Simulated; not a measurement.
**Geometry relaxation of Ca**

The run: geometry relaxation of Ca (Fm-3m, 1 atom in the cell). Method and program: DFT, PBEsol, PAW with the program's default frozen-core files, scalar-relativistic, no spin polarisation.

The structure was built on a prototype by a generator; it need not be a known phase. It belongs to a series of runs on one base structure; here: cell relaxed at zero pressure. Figures and captions count atoms from 1; the log counts them from 0 in places.

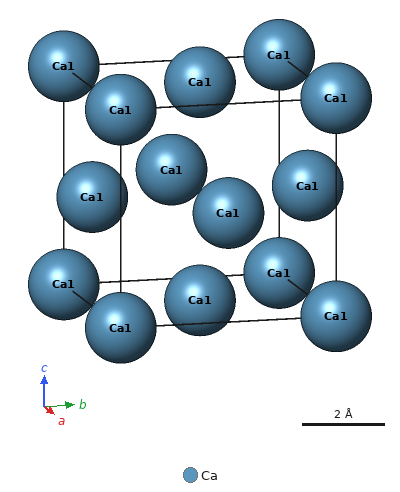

The starting structure (spheres-only view of the cell 4 times as large as that of the calculation, set on its symmetry axes, seen slightly off an axis; atoms are numbered from 1 in the order of the input). An atom can appear more than once, as a periodic image.

## Key numbers

| quantity | value |
| --- | --- |
| outcome | converged |
| space group (tolerance 0.01 Å) | Fm-3m (225) |
| electrons treated | 10 |
| free energy | −1793.7536 eV |
| Fermi energy | 5.145 eV |
| pressure | 0.00 GPa |
| final volume | 40.60 Å³ |
| largest force (length of the vector) at the end | under 0.001 eV/Å |
| final cell | a = 3.858 Å, b = 3.858 Å, c = 3.858 Å, α = 60.00°, β = 60.00°, γ = 60.00° |
| hardware | 1 thread of Arm Neoverse V2, 112 GiB of memory available, shared host |
| wall time | 3.7 s |
| peak memory | 0.3 GiB |

## Input
```yaml
crystal:
  lattice:
    - [0.0, 2.7279895927, 2.7279895927]
    - [2.7279895927, 0.0, 2.7279895927]
    - [2.7279895927, 2.7279895927, 0.0]
  atoms:
    - { symbol: Ca, position: [0.0, 0.0, 0.0] }
kpoints:
  mp_grid: { grid: [13, 13, 13] }
scf:
  occupations: { method: fermi_dirac, width: 0.1 }
hamiltonian:
  xc: pbesol
  pseudopotentials: { kind: paw }
output:
  forces: true
  stress: true
  write_density: true
  write_potential: true
  elf: true
  volumetric_format: npy
relax:
  f_tol: 0.005
  max_steps: 40
  cell: {}
```

Run as:
```bash
dft run input.yaml --threads 1 --pin off --max-ram 3584MiB --backend cpu --events-out ev --progress --plain --runs-dir out
```

## Log
```
Engine: dft, aarch64-unknown-linux-gnu
Pseudopotentials: kind: paw
Pseudopotential: Ca, paw, valence charge 10, recommended cutoff 420 eV (normal), Ca.paw
Functional definition: PBEsol
  exchange = pbesol_x
  correlation = pbesol_c
Crystal: 1 atoms, lattice volume = 40.603 Å³
Basis set: ecut = 420 eV, 821 PW (Γ), exchange–correlation on 54×54×54 points (8 copies of the dense FFT grid, shifted against one another)
Bands: 9, of which v1, the nominal top of the filled ones, is band 5 counted from 1 (4 counted from 0)
Symmetry: 48 space group operations
Space group: Fm-3m (ITA 225), of the structure as read, at distance tolerance 3.4e-5 Å
k-points: 84 of 2197
Non-local potential: Ca, projectors of the file, l = 0: 3, l = 1: 2, l = 2: 2
PAW form: soft (Blöchl's): semilocal exchange-correlation on the pseudo side does not see the compensation charge
PAW frozen core: Ca, regenerated for the run's functional, and the local potential with it (the file was generated under x = pbe(κ = 0.804, μ = 0.2195149727645171), c = pbe(β = 0.06672455060314922))
PAW one-centre angular grid: Ca, 110 points (default); XC on 64 Gauss nodes
Initial density: superposition of atomic densities (neutral atoms: chi_scale 0, normalization atom), corrected by the library's trained network
Initial wavefunctions: pseudopotential atomic-orbital guess
Functional: x = pbesol(κ = 0.804, μ = 0.12345679012345678), c = pbesol(β = 0.046)
SCF iter   1: F=—  HF=-1793.754156 eV  |F-HF|=—  |Δ(HF+E_count)|=         —  Δρ=2.03e-3  dr2=1.47e-3  ethr=1.77e-3  ⟨swp⟩=5.7  Hψ=6101  notcnv=0
preconditioner: auto → none  [metal: Δε(μ)=0.042 eV  Ē_g=3.632 eV  σ=0.100 eV  W_gap=0.10  n_scr=8 (ndim 8)  ℏωp=8.2 eV  f_vac=0.000  D(μ)=1.25/eV (n_scr^D=14)  sad-step TF]
SCF iter   2: F=—  HF=-1793.753696 eV  |F-HF|=—  |Δ(HF+E_count)|=   4.60e-4  Δρ=9.27e-4  dr2=3.11e-4  ethr=1.47e-5  ⟨swp⟩=2.2  Hψ=1797  notcnv=0
SCF iter   3: F=—  HF=-1793.753610 eV  |F-HF|=—  |Δ(HF+E_count)|=   8.66e-5  Δρ=1.39e-4  dr2=4.81e-6  ethr=3.11e-6  ⟨swp⟩=2.5  Hψ=1262  notcnv=0
SCF iter   4: F=—  HF=-1793.753610 eV  |F-HF|=—  |Δ(HF+E_count)|=   5.11e-7  Δρ=2.43e-5  dr2=3.64e-7  ethr=4.81e-8  ⟨swp⟩=2.5  Hψ=1237  notcnv=0
iter 5 did not close the SCF: its close was put off for the readings that it lacked (scf_convergence_deferred on its scf_iter line)
SCF iter   5: F=-1793.753610 eV  HF=-1793.753610 eV  |F-HF|=2.46e-8  |Δ(HF+E_count)|=   1.63e-7  Δρ=7.00e-6  dr2=3.54e-8  ethr=3.64e-9  ⟨swp⟩=2.5  Hψ=1280  notcnv=0
SCF iter   6: F=-1793.753610 eV  HF=-1793.753610 eV  |F-HF|=1.36e-11  |Δ(HF+E_count)|=   1.49e-8  Δρ=3.62e-7  dr2=1.63e-11  ethr=3.54e-10  ⟨swp⟩=5.0  Hψ=3863  notcnv=0
SCF 1 converged in 6 iterations: F = -1793.753610 eV  dr2 = 1.63e-11
  greatest PAW one-centre occupation: 0.996 electrons in one spin orbital (limit 2), on the Ca atom at site 0 (counted from 0), in its partial waves of l = 0
relax step   1: F+E_penalty+E_count = -1793.75360988 eV  Δ(F+E_penalty+E_count) = +0.000e0 eV  max|allowed force component| = 0.000e0 eV/Å  Δτ_max = 0.0000 Å  P = +0.004 GPa  Ω = 40.603 Å³  (6 SCF iters, dr2 threshold 1.00e-7 eV, accepted)
Initial density: handed on by an earlier stage of this run
Initial wavefunctions: pseudopotential atomic-orbital guess (no wavefunctions were taken with the density)
iter 1 solved again at ethr=3.30e-8 eV; its pass at ethr=3.10e-3 eV (dr2=3.30e-6 eV) is discarded
SCF iter   1: F=—  HF=-1793.753611 eV  |F-HF|=—  |Δ(HF+E_count)|=         —  Δρ=3.48e-7  dr2=1.59e-11  ethr=3.30e-8  ⟨swp⟩=3.3  Hψ=8561  notcnv=0
eigensolver tolerance schedule: the retry pair's looser diagonalisation over-reported the residual by 207916.06 of it (diagonalisation noise at an unbounded share of the residual, at the tolerance the schedule requests for it); recorded, not acted on — ethr = c·dr2/N_el stays at c = 1.0e-1
preconditioner: auto → none  [metal: Δε(μ)=0.040 eV  Ē_g=3.606 eV  σ=0.100 eV  W_gap=0.10  n_scr=8 (ndim 8)  ℏωp=8.2 eV  f_vac=0.000  D(μ)=1.26/eV (n_scr^D=14)]
SCF iter   2: F=—  HF=-1793.753610 eV  |F-HF|=—  |Δ(HF+E_count)|=   6.41e-7  Δρ=2.03e-7  dr2=5.70e-12  ethr=1.00e-12  ⟨swp⟩=5.0  Hψ=4840  notcnv=0
SCF iter   3: F=-1793.753610 eV  HF=-1793.753610 eV  |F-HF|=1.82e-12  |Δ(HF+E_count)|=  4.09e-12  Δρ=6.91e-8  dr2=2.12e-12  ethr=1.00e-12  ⟨swp⟩=3.9  Hψ=2796  notcnv=0
SCF 2 converged in 3 iterations: F = -1793.753610 eV  dr2 = 2.12e-12
relax step   2: F+E_penalty+E_count = -1793.75360988 eV  Δ(F+E_penalty+E_count) = +0.000e0 eV  max|allowed force component| = 0.000e0 eV/Å  Δτ_max = 0.0000 Å  P = +0.004 GPa  Ω = 40.603 Å³  stress off target by 4.26e-3 GPa  SCF on the basis re-selected at this cell (its energy is not comparable with the rows above)  (3 SCF iters)
basis re-selected at this cell: Δ(F+E_penalty+E_count) = +0.000e0 eV, ΔP = +0.000 GPa vs the last step (what re-selecting the basis moved, of the pressure what is left beyond the Pulay correction that the steps carried, after the strain that the cell walked since its last selection, with what the two solves' SCF thresholds leave and, on support functions, any second-order correction that the steps lacked; it is no measure of the basis error at this ecutwfc). This SCF's stress stands 4.26e-3 GPa from its target on what of the cell is left free (relax.cell.stress_tol is 5.00e-2 GPa) and its largest allowed force component is 0.00e0 eV/Å (relax.f_tol is 5.00e-3 eV/Å): within both
SCF converged after 3 iterations
Free energy (F): -1793.753610 eV
Harris-Foulkes:  -1793.753610 eV  (|F-HF|=1.82e-12)
Internal energy: -1793.713371 eV  (E = F + TS)
E sigma→0 (E₀):  -1793.733491 eV
Entropy (-TS):   -0.040239 eV (-40.239 meV/atom)
Fermi energy:    5.145186 eV
--- Per-component energies (eV) ---
  E_band       = -171.588061
  E_kinetic    = 275.556117
  E_local      = -837.328952  (includes V_loc(G=0)·N_el)
  E_nonlocal   = 64.728571
  E_hartree    = 279.273990
  E_xc         = -134.308640
  E_vxc        = -168.280639  (∫ρ·V_xc dr)
  E_paw        = -836.725384  (= ΣΔE_a)
  E_vpaw       = -64.811180  (= ΣTr[D̂ρ^β])
  E_aug_tail   = -0.000006  (compensation charges beyond the density's cutoff)
  E_ewald      = -605.027862
  E_core_change = 0.118794  (= ΣΔE_core)
  E_smearing   = -0.040239  (= −TS)
  E_closure    = -0.000000  (closes the sum)
  Σ components = -1793.753610   (vs F -1793.753610, Δ=0.00e0)
--- Forces (eV/Å), atoms counted from 1 ---
  atom   1  Ca     0.00000000    -0.00000000     0.00000000
  max |Σ_I F_I| component: 5.59e-31 eV/Å
--- Stress (GPa, compression-positive) ---
        0.004263      -0.000000       0.000000
        0.000000       0.004263       0.000000
        0.000000      -0.000000       0.004263
  P = ⅓ Tr σ = 0.0043 GPa (0.043 kbar)
--- Band table (eV; the first three rows and the last of 84) ---
  k-point 0: bands = ["-36.6110", "-17.5999", "-17.5999", "-17.5999", "1.0449", "7.5253", "7.5253", "7.5253", "8.6538"]
  k-point 1: bands = ["-36.6101", "-17.6093", "-17.6011", "-17.6011", "1.1495", "7.4107", "7.5659", "7.5659", "8.6178"]
  k-point 2: bands = ["-36.6074", "-17.6354", "-17.6047", "-17.6047", "1.4570", "7.1070", "7.6528", "7.6528", "8.5604"]
  k-point 83: bands = ["-36.5891", "-17.7125", "-17.6990", "-17.6580", "5.2463", "5.8334", "5.8755", "7.8632", "9.4917"]
--- Relaxed structure (1 steps of the walk, 1 accepted, 1 SCFs on fresh bases) ---
  F+E_penalty+E_count = -1793.75360988 eV   max|allowed force component| = 0.000e0 eV/Å   (the final SCF, on the basis selected at the relaxed cell)
  cell:  # Å, volume = 40.6030 Å³
    - [0.0, 2.7279895927, 2.7279895927]
    - [2.7279895927, 0.0, 2.7279895927]
    - [2.7279895927, 2.7279895927, 0.0]
  atoms:
    - { symbol: Ca, position: [0.0, 0.0, 0.0] }
```

## File rho_z.tsv
```
# z_ang	rho[e/angstrom^3]
# format = dft-planar-average/11
# lattice	0.000000000	2.727989593	2.727989593
# lattice	2.727989593	0.000000000	2.727989593
# lattice	2.727989593	2.727989593	0.000000000
# sites	1
# site	20	0.000000000	0.000000000	0.000000000
0.000000	6.570645e-1
0.142887	6.345656e-1
0.285775	5.700714e-1
0.428662	4.738360e-1
0.571550	3.637114e-1
0.714437	2.601639e-1
0.857324	1.781602e-1
1.000212	1.224769e-1
1.143099	8.937070e-2
1.285987	7.159989e-2
1.428874	6.261563e-2
1.571761	5.821654e-2
1.714649	5.617574e-2
1.857536	5.538143e-2
2.000424	5.538143e-2
2.143311	5.617574e-2
2.286198	5.821654e-2
2.429086	6.261563e-2
2.571973	7.159989e-2
2.714861	8.937070e-2
2.857748	1.224769e-1
3.000635	1.781602e-1
3.143523	2.601639e-1
3.286410	3.637114e-1
3.429298	4.738360e-1
3.572185	5.700714e-1
3.715072	6.345656e-1
```

## File v_z.tsv
```
# z_ang	v_es[eV]	v_tot[eV]
# format = dft-planar-average/11
# xc	pbesol
# density_cutoff_ev	1680
# datasets	Ca=:simpson_from_first_knot:soft:shift=-396807
# lattice	0.000000000	2.727989593	2.727989593
# lattice	2.727989593	0.000000000	2.727989593
# lattice	2.727989593	2.727989593	0.000000000
# sites	1
# site	20	0.000000000	0.000000000	0.000000000
0.000000	-4.770513e0	-1.478411e1
0.142887	-4.492441e0	-1.442876e1
0.285775	-3.690189e0	-1.339931e1
0.428662	-2.459019e0	-1.181477e1
0.571550	-9.474574e-1	-9.857077e0
0.714437	6.606328e-1	-7.747844e0
0.857324	2.188426e0	-5.711808e0
1.000212	3.509393e0	-3.920203e0
1.143099	4.564156e0	-2.481883e0
1.285987	5.350010e0	-1.428277e0
1.428874	5.926013e0	-6.964130e-1
1.571761	6.344770e0	-2.307361e-1
1.714649	6.619889e0	3.207012e-2
1.857536	6.756500e0	1.646972e-1
2.000424	6.756500e0	1.646972e-1
2.143311	6.619889e0	3.207012e-2
2.286198	6.344770e0	-2.307361e-1
2.429086	5.926013e0	-6.964130e-1
2.571973	5.350010e0	-1.428277e0
2.714861	4.564156e0	-2.481883e0
2.857748	3.509393e0	-3.920203e0
3.000635	2.188426e0	-5.711808e0
3.143523	6.606328e-1	-7.747844e0
3.286410	-9.474574e-1	-9.857077e0
3.429298	-2.459019e0	-1.181477e1
3.572185	-3.690189e0	-1.339931e1
3.715072	-4.492441e0	-1.442876e1
```

## Trajectory as extended XYZ (Å, eV, eV/Å), 2 frames, from step=1 to step=2
```
1
Lattice="0.0000 2.7280 2.7280 2.7280 0.0000 2.7280 2.7280 2.7280 0.0000" Properties=species:S:1:pos:R:3:forces:R:3 step=1 energy=-1793.75361 pressure_GPa=0.00
Ca    0.0000    0.0000    0.0000    0.0000   0.0000   0.0000
1
Lattice="0.0000 2.7280 2.7280 2.7280 0.0000 2.7280 2.7280 2.7280 0.0000" Properties=species:S:1:pos:R:3:forces:R:3 step=2 energy=-1793.75361 pressure_GPa=0.00
Ca    0.0000    0.0000    0.0000    0.0000   0.0000   0.0000
```

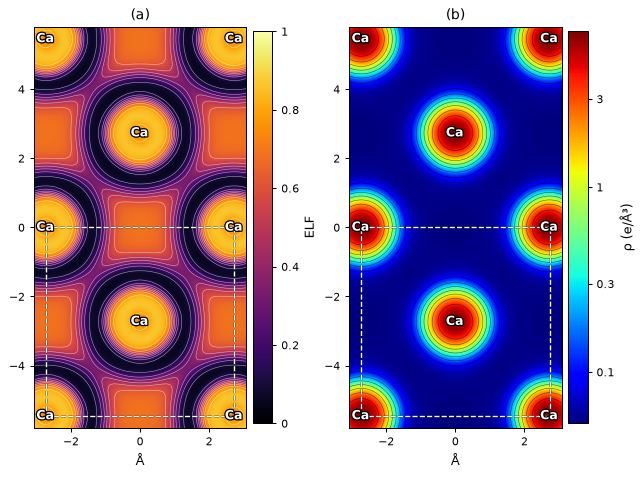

(a) ELF; (b) valence electron density on the (010) plane of the conventional cell. The section cuts through Ca sites. Ca–Ca (3.86 Å): ρ is about 0.05 e/Å³ halfway; the ELF is about 0.35 at the midpoint, which marks nearly free electrons, as in a simple metal. Away from the nuclei the density in this plane falls to 0.05 e/Å³ at its lowest.The strong features right at Ca lie inside the PAW spheres (semicore, d or f shells) and say nothing about bonding. Core electrons are frozen (PAW), so the fields are smoothed inside the atomic spheres.

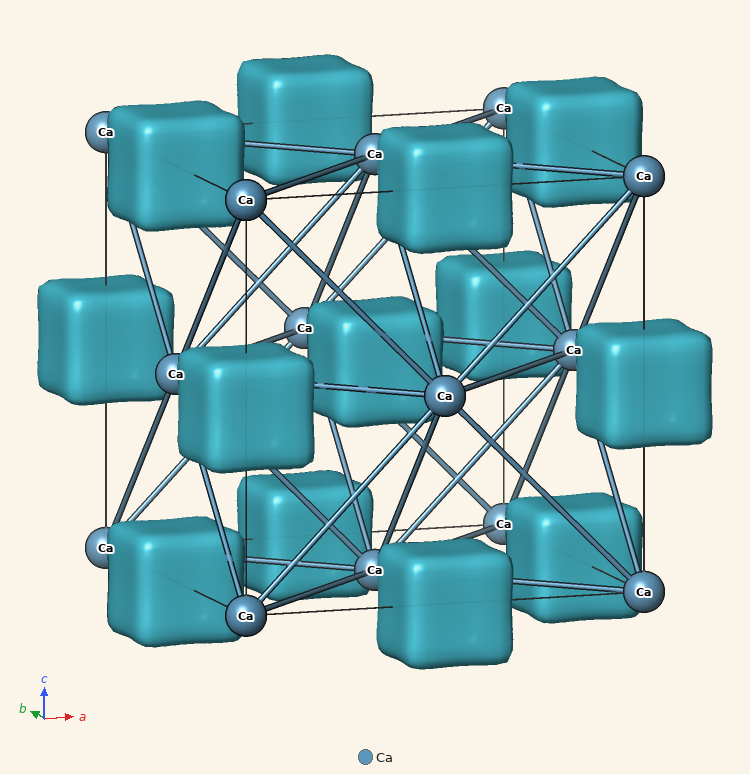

Isosurface of the ELF at 0.6 (cyan), seen slightly off an axis. Only the valence region is drawn (cores and ρ < 0.01 e/Å³ removed). Sticks mark near contacts. The outline is the cell set on symmetry axes. Profiles from the grid: Ca–Ca (3.86 Å): the ELF is about 0.35 at the midpoint, as expected for metallic bonding.
